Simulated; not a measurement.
Molecular dynamics of GeH3F (part 1 of 5)

The run: molecular dynamics of GeH3F. Method and program: RKS PBE0/def2-SVP.

It belongs to a series of runs on one base structure; here: dynamics from the highest image of the converged band.

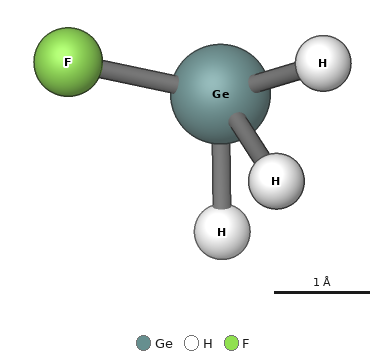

Figure 1. The input geometry (ball-and-stick view, seen at a tilt). Sticks mark near contacts.

Input file
```yaml
crystal:
  periodic: [false, false, false]
  atoms:
    - { symbol: Ge, position_ang: [0.288113, -0.028314, -0.434256] }
    - { symbol: H, position_ang: [0.603433, -0.208282, 1.269976] }
    - { symbol: H, position_ang: [1.59565, 0.119937, 0.389293] }
    - { symbol: F, position_ang: [-0.671507, 1.433612, -0.343497] }
    - { symbol: H, position_ang: [-0.601088, -1.210854, -0.022016] }
basis:
  gaussian: { orbitals: def2-SVP }
hamiltonian:
  xc: pbe0
md:
  timestep: 0.5
  n_steps: 200
  ensemble: nve
  temperature: 100.0
  initial_velocities: maxwell_boltzmann
  seed: 11031
```

Run on 1 thread of Arm Neoverse V2, 24 GiB of memory available, shared host.

Run as:
```bash
dft run input.yaml --threads 1 --pin off --max-ram 2048MiB --backend cpu --events-out ev --progress --plain --runs-dir out
```

The program's output
```
Engine: dft, aarch64-unknown-linux-gnu
Functional definition: PBE0
  parameter a = 0.25
  parameter kappa = 0.804
  parameter beta = 0.06672455060314922
  exchange = (1 - a)*pbe_x(kappa = kappa, mu = beta*pi^2/3) + a*exact_x
  correlation = pbe_c(beta = beta)
649 factors; integrals over basis functions are off by at most 2.6e-4 eV
mean field evaluation 1: about -59261.2002 eV, gradient 3.2e1 eV
mean field evaluation 2: about -59257.8188 eV, gradient 5.7e1 eV
mean field evaluation 4: about -59262.7879 eV, gradient 1.9e0 eV
mean field evaluation 8: about -59262.8053 eV, gradient 3.7e-2 eV
mean field evaluation 16: about -59262.8053 eV, gradient 3.3e-5 eV
mean field -59262.80534773 eV, -2177.8679267567 hartree, gradient 3.3e-5 eV, S^2 0.000000; 0 other end points of the search recorded, 0 dependent functions left out
the calculation of the forces begins
reference -59262.80536813 eV, -2177.8679275064 hartree; 22, 22 occupied and 39, 39 virtual orbitals, 649 factors
md step     0: t =     0.00 fs  T =   100.0 K  F+E_penalty+E_count = -59262.80534773 eV  E_kin = 0.038778 eV  conserved = -59262.76656973 eV  (24 SCF iters)
these checks for a lower state are left out or cut short: starts, cluster_reference, orbital_swaps, neighbouring_geometries, increment
649 factors; integrals over basis functions are off by at most 2.6e-4 eV
mean field -59262.80464615 eV, -2177.8679009741 hartree, gradient 1.2e-5 eV, S^2 0.000000; 0 other end points of the search recorded, 0 dependent functions left out
the calculation of the forces begins
reference -59262.80466656 eV, -2177.8679017243 hartree; 22, 22 occupied and 39, 39 virtual orbitals, 649 factors
md step     1: t =     0.50 fs  T =    98.2 K  F+E_penalty+E_count = -59262.80464615 eV  E_kin = 0.038081 eV  conserved = -59262.76656519 eV  (24 SCF iters)
[... from here on the SCF iterations and repeated set-up lines of each step are left out, up to the last step ...]
md step     2: t =     1.00 fs  T =    93.4 K  F+E_penalty+E_count = -59262.80278164 eV  E_kin = 0.036230 eV  conserved = -59262.76655148 eV  (24 SCF iters)
md step     3: t =     1.50 fs  T =    86.2 K  F+E_penalty+E_count = -59262.79997616 eV  E_kin = 0.033446 eV  conserved = -59262.76653042 eV  (24 SCF iters)
md step     4: t =     2.00 fs  T =    77.5 K  F+E_penalty+E_count = -59262.79656654 eV  E_kin = 0.030061 eV  conserved = -59262.76650514 eV  (24 SCF iters)
md step     5: t =     2.50 fs  T =    68.3 K  F+E_penalty+E_count = -59262.79295523 eV  E_kin = 0.026476 eV  conserved = -59262.76647963 eV  (24 SCF iters)
md step     6: t =     3.00 fs  T =    59.5 K  F+E_penalty+E_count = -59262.78954770 eV  E_kin = 0.023090 eV  conserved = -59262.76645788 eV  (24 SCF iters)
md step     7: t =     3.50 fs  T =    52.2 K  F+E_penalty+E_count = -59262.78668951 eV  E_kin = 0.020246 eV  conserved = -59262.76644313 eV  (23 SCF iters)
md step     8: t =     4.00 fs  T =    46.9 K  F+E_penalty+E_count = -59262.78461558 eV  E_kin = 0.018178 eV  conserved = -59262.76643710 eV  (23 SCF iters)
md step     9: t =     4.50 fs  T =    43.8 K  F+E_penalty+E_count = -59262.78342358 eV  E_kin = 0.016984 eV  conserved = -59262.76643957 eV  (23 SCF iters)
md step    10: t =     5.00 fs  T =    42.9 K  F+E_penalty+E_count = -59262.78307683 eV  E_kin = 0.016628 eV  conserved = -59262.76644840 eV  (23 SCF iters)
md step    11: t =     5.50 fs  T =    43.8 K  F+E_penalty+E_count = -59262.78343569 eV  E_kin = 0.016975 eV  conserved = -59262.76646059 eV  (24 SCF iters)
md step    12: t =     6.00 fs  T =    46.0 K  F+E_penalty+E_count = -59262.78430733 eV  E_kin = 0.017835 eV  conserved = -59262.76647232 eV  (24 SCF iters)
md step    13: t =     6.50 fs  T =    49.1 K  F+E_penalty+E_count = -59262.78550428 eV  E_kin = 0.019024 eV  conserved = -59262.76648020 eV  (24 SCF iters)
md step    14: t =     7.00 fs  T =    52.6 K  F+E_penalty+E_count = -59262.78689771 eV  E_kin = 0.020416 eV  conserved = -59262.76648190 eV  (24 SCF iters)
md step    15: t =     7.50 fs  T =    56.7 K  F+E_penalty+E_count = -59262.78845641 eV  E_kin = 0.021981 eV  conserved = -59262.76647588 eV  (23 SCF iters)
md step    16: t =     8.00 fs  T =    61.4 K  F+E_penalty+E_count = -59262.79026903 eV  E_kin = 0.023807 eV  conserved = -59262.76646208 eV  (24 SCF iters)
md step    17: t =     8.50 fs  T =    67.3 K  F+E_penalty+E_count = -59262.79254747 eV  E_kin = 0.026106 eV  conserved = -59262.76644108 eV  (24 SCF iters)
md step    18: t =     9.00 fs  T =    75.3 K  F+E_penalty+E_count = -59262.79561814 eV  E_kin = 0.029204 eV  conserved = -59262.76641418 eV  (24 SCF iters)
md step    19: t =     9.50 fs  T =    86.4 K  F+E_penalty+E_count = -59262.79990484 eV  E_kin = 0.033523 eV  conserved = -59262.76638222 eV  (24 SCF iters)
md step    20: t =    10.00 fs  T =   102.0 K  F+E_penalty+E_count = -59262.80591247 eV  E_kin = 0.039566 eV  conserved = -59262.76634608 eV  (26 SCF iters)
md step    21: t =    10.50 fs  T =   123.5 K  F+E_penalty+E_count = -59262.81421409 eV  E_kin = 0.047908 eV  conserved = -59262.76630605 eV  (28 SCF iters)
md step    22: t =    11.00 fs  T =   152.6 K  F+E_penalty+E_count = -59262.82544705 eV  E_kin = 0.059185 eV  conserved = -59262.76626179 eV  (28 SCF iters)
md step    23: t =    11.50 fs  T =   191.1 K  F+E_penalty+E_count = -59262.84031922 eV  E_kin = 0.074107 eV  conserved = -59262.76621254 eV  (28 SCF iters)
md step    24: t =    12.00 fs  T =   241.0 K  F+E_penalty+E_count = -59262.85962363 eV  E_kin = 0.093466 eV  conserved = -59262.76615755 eV  (28 SCF iters)
md step    25: t =    12.50 fs  T =   304.7 K  F+E_penalty+E_count = -59262.88425522 eV  E_kin = 0.118158 eV  conserved = -59262.76609732 eV  (28 SCF iters)
md step    26: t =    13.00 fs  T =   384.7 K  F+E_penalty+E_count = -59262.91521348 eV  E_kin = 0.149178 eV  conserved = -59262.76603567 eV  (27 SCF iters)
md step    27: t =    13.50 fs  T =   483.7 K  F+E_penalty+E_count = -59262.95355993 eV  E_kin = 0.187576 eV  conserved = -59262.76598403 eV  (28 SCF iters)
md step    28: t =    14.00 fs  T =   604.2 K  F+E_penalty+E_count = -59263.00027144 eV  E_kin = 0.234303 eV  conserved = -59262.76596845 eV  (27 SCF iters)
md step    29: t =    14.50 fs  T =   747.5 K  F+E_penalty+E_count = -59263.05589415 eV  E_kin = 0.289854 eV  conserved = -59262.76603980 eV  (28 SCF iters)
md step    30: t =    15.00 fs  T =   911.8 K  F+E_penalty+E_count = -59263.11986411 eV  E_kin = 0.353584 eV  conserved = -59262.76628004 eV  (28 SCF iters)
md step    31: t =    15.50 fs  T =  1089.8 K  F+E_penalty+E_count = -59263.18940952 eV  E_kin = 0.422613 eV  conserved = -59262.76679632 eV  (27 SCF iters)
md step    32: t =    16.00 fs  T =  1265.1 K  F+E_penalty+E_count = -59263.25823050 eV  E_kin = 0.490580 eV  conserved = -59262.76765024 eV  (28 SCF iters)
md step    33: t =    16.50 fs  T =  1411.6 K  F+E_penalty+E_count = -59263.31605516 eV  E_kin = 0.547380 eV  conserved = -59262.76867541 eV  (28 SCF iters)
md step    34: t =    17.00 fs  T =  1502.1 K  F+E_penalty+E_count = -59263.35169950 eV  E_kin = 0.582471 eV  conserved = -59262.76922812 eV  (28 SCF iters)
md step    35: t =    17.50 fs  T =  1532.6 K  F+E_penalty+E_count = -59263.36262672 eV  E_kin = 0.594296 eV  conserved = -59262.76833075 eV  (27 SCF iters)
md step    36: t =    18.00 fs  T =  1551.4 K  F+E_penalty+E_count = -59263.36753128 eV  E_kin = 0.601596 eV  conserved = -59262.76593557 eV  (27 SCF iters)
md step    37: t =    18.50 fs  T =  1649.1 K  F+E_penalty+E_count = -59263.40375697 eV  E_kin = 0.639475 eV  conserved = -59262.76428193 eV  (27 SCF iters)
md step    38: t =    19.00 fs  T =  1880.0 K  F+E_penalty+E_count = -59263.49470572 eV  E_kin = 0.729024 eV  conserved = -59262.76568180 eV  (27 SCF iters)
md step    39: t =    19.50 fs  T =  2193.4 K  F+E_penalty+E_count = -59263.61939144 eV  E_kin = 0.850547 eV  conserved = -59262.76884492 eV  (26 SCF iters)
md step    40: t =    20.00 fs  T =  2473.7 K  F+E_penalty+E_count = -59263.73010790 eV  E_kin = 0.959269 eV  conserved = -59262.77083935 eV  (27 SCF iters)
md step    41: t =    20.50 fs  T =  2637.9 K  F+E_penalty+E_count = -59263.79369877 eV  E_kin = 1.022916 eV  conserved = -59262.77078290 eV  (27 SCF iters)
md step    42: t =    21.00 fs  T =  2675.5 K  F+E_penalty+E_count = -59263.80702791 eV  E_kin = 1.037488 eV  conserved = -59262.76953986 eV  (27 SCF iters)
md step    43: t =    21.50 fs  T =  2626.2 K  F+E_penalty+E_count = -59263.78644186 eV  E_kin = 1.018374 eV  conserved = -59262.76806812 eV  (27 SCF iters)
md step    44: t =    22.00 fs  T =  2544.4 K  F+E_penalty+E_count = -59263.75352971 eV  E_kin = 0.986687 eV  conserved = -59262.76684295 eV  (28 SCF iters)
md step    45: t =    22.50 fs  T =  2478.5 K  F+E_penalty+E_count = -59263.72711077 eV  E_kin = 0.961109 eV  conserved = -59262.76600168 eV  (29 SCF iters)
md step    46: t =    23.00 fs  T =  2462.2 K  F+E_penalty+E_count = -59263.72037902 eV  E_kin = 0.954802 eV  conserved = -59262.76557727 eV  (27 SCF iters)
md step    47: t =    23.50 fs  T =  2512.5 K  F+E_penalty+E_count = -59263.73994148 eV  E_kin = 0.974302 eV  conserved = -59262.76563927 eV  (28 SCF iters)
md step    48: t =    24.00 fs  T =  2625.9 K  F+E_penalty+E_count = -59263.78461120 eV  E_kin = 1.018271 eV  conserved = -59262.76634024 eV  (27 SCF iters)
md step    49: t =    24.50 fs  T =  2773.3 K  F+E_penalty+E_count = -59263.84328463 eV  E_kin = 1.075431 eV  conserved = -59262.76785375 eV  (27 SCF iters)
md step    50: t =    25.00 fs  T =  2896.0 K  F+E_penalty+E_count = -59263.89309913 eV  E_kin = 1.123013 eV  conserved = -59262.77008658 eV  (27 SCF iters)
md step    51: t =    25.50 fs  T =  2915.2 K  F+E_penalty+E_count = -59263.90251310 eV  E_kin = 1.130455 eV  conserved = -59262.77205802 eV  (27 SCF iters)
md step    52: t =    26.00 fs  T =  2776.3 K  F+E_penalty+E_count = -59263.84805608 eV  E_kin = 1.076574 eV  conserved = -59262.77148169 eV  (27 SCF iters)
md step    53: t =    26.50 fs  T =  2528.4 K  F+E_penalty+E_count = -59263.74730668 eV  E_kin = 0.980468 eV  conserved = -59262.76683883 eV  (27 SCF iters)
md step    54: t =    27.00 fs  T =  2349.8 K  F+E_penalty+E_count = -59263.67347511 eV  E_kin = 0.911212 eV  conserved = -59262.76226268 eV  (28 SCF iters)
md step    55: t =    27.50 fs  T =  2392.3 K  F+E_penalty+E_count = -59263.69186838 eV  E_kin = 0.927689 eV  conserved = -59262.76417980 eV  (29 SCF iters)
md step    56: t =    28.00 fs  T =  2593.1 K  F+E_penalty+E_count = -59263.77536675 eV  E_kin = 1.005551 eV  conserved = -59262.76981540 eV  (29 SCF iters)
md step    57: t =    28.50 fs  T =  2753.9 K  F+E_penalty+E_count = -59263.84036050 eV  E_kin = 1.067907 eV  conserved = -59262.77245375 eV  (28 SCF iters)
md step    58: t =    29.00 fs  T =  2756.4 K  F+E_penalty+E_count = -59263.84017388 eV  E_kin = 1.068869 eV  conserved = -59262.77130527 eV  (25 SCF iters)
md step    59: t =    29.50 fs  T =  2619.8 K  F+E_penalty+E_count = -59263.78472289 eV  E_kin = 1.015910 eV  conserved = -59262.76881287 eV  (29 SCF iters)
md step    60: t =    30.00 fs  T =  2429.0 K  F+E_penalty+E_count = -59263.70856774 eV  E_kin = 0.941915 eV  conserved = -59262.76665258 eV  (29 SCF iters)
md step    61: t =    30.50 fs  T =  2266.9 K  F+E_penalty+E_count = -59263.64438893 eV  E_kin = 0.879070 eV  conserved = -59262.76531863 eV  (28 SCF iters)
md step    62: t =    31.00 fs  T =  2188.0 K  F+E_penalty+E_count = -59263.61328507 eV  E_kin = 0.848476 eV  conserved = -59262.76480883 eV  (28 SCF iters)
md step    63: t =    31.50 fs  T =  2213.6 K  F+E_penalty+E_count = -59263.62347438 eV  E_kin = 0.858390 eV  conserved = -59262.76508475 eV  (28 SCF iters)
md step    64: t =    32.00 fs  T =  2331.8 K  F+E_penalty+E_count = -59263.67043486 eV  E_kin = 0.904218 eV  conserved = -59262.76621682 eV  (28 SCF iters)
md step    65: t =    32.50 fs  T =  2495.8 K  F+E_penalty+E_count = -59263.73610041 eV  E_kin = 0.967805 eV  conserved = -59262.76829523 eV  (27 SCF iters)
md step    66: t =    33.00 fs  T =  2624.3 K  F+E_penalty+E_count = -59263.78865824 eV  E_kin = 1.017642 eV  conserved = -59262.77101590 eV  (28 SCF iters)
md step    67: t =    33.50 fs  T =  2621.4 K  F+E_penalty+E_count = -59263.78943870 eV  E_kin = 1.016545 eV  conserved = -59262.77289349 eV  (28 SCF iters)
md step    68: t =    34.00 fs  T =  2440.5 K  F+E_penalty+E_count = -59263.71749026 eV  E_kin = 0.946381 eV  conserved = -59262.77110893 eV  (28 SCF iters)
md step    69: t =    34.50 fs  T =  2175.0 K  F+E_penalty+E_count = -59263.60854021 eV  E_kin = 0.843430 eV  conserved = -59262.76510994 eV  (28 SCF iters)
md step    70: t =    35.00 fs  T =  2041.4 K  F+E_penalty+E_count = -59263.55318509 eV  E_kin = 0.791619 eV  conserved = -59262.76156627 eV  (28 SCF iters)
md step    71: t =    35.50 fs  T =  2154.5 K  F+E_penalty+E_count = -59263.60122574 eV  E_kin = 0.835480 eV  conserved = -59262.76574553 eV  (28 SCF iters)
md step    72: t =    36.00 fs  T =  2378.8 K  F+E_penalty+E_count = -59263.69382364 eV  E_kin = 0.922433 eV  conserved = -59262.77139050 eV  (28 SCF iters)
md step    73: t =    36.50 fs  T =  2506.6 K  F+E_penalty+E_count = -59263.74459136 eV  E_kin = 0.972012 eV  conserved = -59262.77257954 eV  (28 SCF iters)
md step    74: t =    37.00 fs  T =  2465.8 K  F+E_penalty+E_count = -59263.72664536 eV  E_kin = 0.956189 eV  conserved = -59262.77045656 eV  (24 SCF iters)
md step    75: t =    37.50 fs  T =  2314.9 K  F+E_penalty+E_count = -59263.66544254 eV  E_kin = 0.897675 eV  conserved = -59262.76776769 eV  (24 SCF iters)
md step    76: t =    38.00 fs  T =  2150.8 K  F+E_penalty+E_count = -59263.59985729 eV  E_kin = 0.834036 eV  conserved = -59262.76582094 eV  (25 SCF iters)
md step    77: t =    38.50 fs  T =  2050.6 K  F+E_penalty+E_count = -59263.56002372 eV  E_kin = 0.795182 eV  conserved = -59262.76484164 eV  (24 SCF iters)
md step    78: t =    39.00 fs  T =  2055.2 K  F+E_penalty+E_count = -59263.56170881 eV  E_kin = 0.796969 eV  conserved = -59262.76474027 eV  (25 SCF iters)
md step    79: t =    39.50 fs  T =  2169.1 K  F+E_penalty+E_count = -59263.60660718 eV  E_kin = 0.841122 eV  conserved = -59262.76548567 eV  (25 SCF iters)
md step    80: t =    40.00 fs  T =  2360.9 K  F+E_penalty+E_count = -59263.68266418 eV  E_kin = 0.915507 eV  conserved = -59262.76715686 eV  (25 SCF iters)
md step    81: t =    40.50 fs  T =  2562.9 K  F+E_penalty+E_count = -59263.76355489 eV  E_kin = 0.993841 eV  conserved = -59262.76971387 eV  (24 SCF iters)
md step    82: t =    41.00 fs  T =  2678.6 K  F+E_penalty+E_count = -59263.81107250 eV  E_kin = 1.038708 eV  conserved = -59262.77236401 eV  (24 SCF iters)
md step    83: t =    41.50 fs  T =  2622.5 K  F+E_penalty+E_count = -59263.78977801 eV  E_kin = 1.016970 eV  conserved = -59262.77280792 eV  (23 SCF iters)
md step    84: t =    42.00 fs  T =  2407.1 K  F+E_penalty+E_count = -59263.70198751 eV  E_kin = 0.933439 eV  conserved = -59262.76854845 eV  (24 SCF iters)
md step    85: t =    42.50 fs  T =  2204.1 K  F+E_penalty+E_count = -59263.61727180 eV  E_kin = 0.854709 eV  conserved = -59262.76256278 eV  (25 SCF iters)
md step    86: t =    43.00 fs  T =  2214.5 K  F+E_penalty+E_count = -59263.62177137 eV  E_kin = 0.858747 eV  conserved = -59262.76302440 eV  (25 SCF iters)
md step    87: t =    43.50 fs  T =  2424.0 K  F+E_penalty+E_count = -59263.70913302 eV  E_kin = 0.939963 eV  conserved = -59262.76916966 eV  (24 SCF iters)
md step    88: t =    44.00 fs  T =  2623.7 K  F+E_penalty+E_count = -59263.79023820 eV  E_kin = 1.017422 eV  conserved = -59262.77281633 eV  (24 SCF iters)
md step    89: t =    44.50 fs  T =  2660.9 K  F+E_penalty+E_count = -59263.80377818 eV  E_kin = 1.031860 eV  conserved = -59262.77191846 eV  (24 SCF iters)
md step    90: t =    45.00 fs  T =  2541.3 K  F+E_penalty+E_count = -59263.75462787 eV  E_kin = 0.985449 eV  conserved = -59262.76917850 eV  (24 SCF iters)
md step    91: t =    45.50 fs  T =  2355.7 K  F+E_penalty+E_count = -59263.68022016 eV  E_kin = 0.913503 eV  conserved = -59262.76671742 eV  (24 SCF iters)
md step    92: t =    46.00 fs  T =  2198.2 K  F+E_penalty+E_count = -59263.61762944 eV  E_kin = 0.852433 eV  conserved = -59262.76519618 eV  (24 SCF iters)
md step    93: t =    46.50 fs  T =  2130.9 K  F+E_penalty+E_count = -59263.59092753 eV  E_kin = 0.826311 eV  conserved = -59262.76461699 eV  (24 SCF iters)
md step    94: t =    47.00 fs  T =  2178.1 K  F+E_penalty+E_count = -59263.60951480 eV  E_kin = 0.844610 eV  conserved = -59262.76490502 eV  (24 SCF iters)
md step    95: t =    47.50 fs  T =  2327.6 K  F+E_penalty+E_count = -59263.66868928 eV  E_kin = 0.902589 eV  conserved = -59262.76610038 eV  (25 SCF iters)
md step    96: t =    48.00 fs  T =  2529.8 K  F+E_penalty+E_count = -59263.74929153 eV  E_kin = 0.981018 eV  conserved = -59262.76827334 eV  (25 SCF iters)
md step    97: t =    48.50 fs  T =  2699.3 K  F+E_penalty+E_count = -59263.81784546 eV  E_kin = 1.046746 eV  conserved = -59262.77109966 eV  (23 SCF iters)
md step    98: t =    49.00 fs  T =  2735.6 K  F+E_penalty+E_count = -59263.83384648 eV  E_kin = 1.060796 eV  conserved = -59262.77305040 eV  (24 SCF iters)
md step    99: t =    49.50 fs  T =  2588.6 K  F+E_penalty+E_count = -59263.77505466 eV  E_kin = 1.003803 eV  conserved = -59262.77125211 eV  (24 SCF iters)
md step   100: t =    50.00 fs  T =  2351.7 K  F+E_penalty+E_count = -59263.67714961 eV  E_kin = 0.911935 eV  conserved = -59262.76521461 eV  (25 SCF iters)
md step   101: t =    50.50 fs  T =  2241.1 K  F+E_penalty+E_count = -59263.63087008 eV  E_kin = 0.869065 eV  conserved = -59262.76180550 eV  (25 SCF iters)
md step   102: t =    51.00 fs  T =  2366.6 K  F+E_penalty+E_count = -59263.68391157 eV  E_kin = 0.917712 eV  conserved = -59262.76619927 eV  (25 SCF iters)
md step   103: t =    51.50 fs  T =  2585.4 K  F+E_penalty+E_count = -59263.77441328 eV  E_kin = 1.002547 eV  conserved = -59262.77186620 eV  (25 SCF iters)
md step   104: t =    52.00 fs  T =  2688.7 K  F+E_penalty+E_count = -59263.81555213 eV  E_kin = 1.042622 eV  conserved = -59262.77292973 eV  (24 SCF iters)
md step   105: t =    52.50 fs  T =  2608.8 K  F+E_penalty+E_count = -59263.78229428 eV  E_kin = 1.011631 eV  conserved = -59262.77066278 eV  (24 SCF iters)
md step   106: t =    53.00 fs  T =  2410.0 K  F+E_penalty+E_count = -59263.70240931 eV  E_kin = 0.934565 eV  conserved = -59262.76784406 eV  (25 SCF iters)
md step   107: t =    53.50 fs  T =  2194.8 K  F+E_penalty+E_count = -59263.61689622 eV  E_kin = 0.851118 eV  conserved = -59262.76577848 eV  (25 SCF iters)
md step   108: t =    54.00 fs  T =  2045.2 K  F+E_penalty+E_count = -59263.55779639 eV  E_kin = 0.793099 eV  conserved = -59262.76469706 eV  (25 SCF iters)
md step   109: t =    54.50 fs  T =  2006.2 K  F+E_penalty+E_count = -59263.54247235 eV  E_kin = 0.777945 eV  conserved = -59262.76452722 eV  (25 SCF iters)
md step   110: t =    55.00 fs  T =  2084.7 K  F+E_penalty+E_count = -59263.57366423 eV  E_kin = 0.808409 eV  conserved = -59262.76525524 eV  (25 SCF iters)
md step   111: t =    55.50 fs  T =  2250.3 K  F+E_penalty+E_count = -59263.63957516 eV  E_kin = 0.872609 eV  conserved = -59262.76696611 eV  (24 SCF iters)
md step   112: t =    56.00 fs  T =  2433.6 K  F+E_penalty+E_count = -59263.71330525 eV  E_kin = 0.943710 eV  conserved = -59262.76959489 eV  (24 SCF iters)
md step   113: t =    56.50 fs  T =  2536.0 K  F+E_penalty+E_count = -59263.75568238 eV  E_kin = 0.983412 eV  conserved = -59262.77227007 eV  (24 SCF iters)
```

Run time: the PBE0/def2-SVP dynamics run behind this (5 atoms in its input) needed 4 min of wall time on one thread of Arm Neoverse V2. The machine was shared, so the time is rough. The program was a development build.
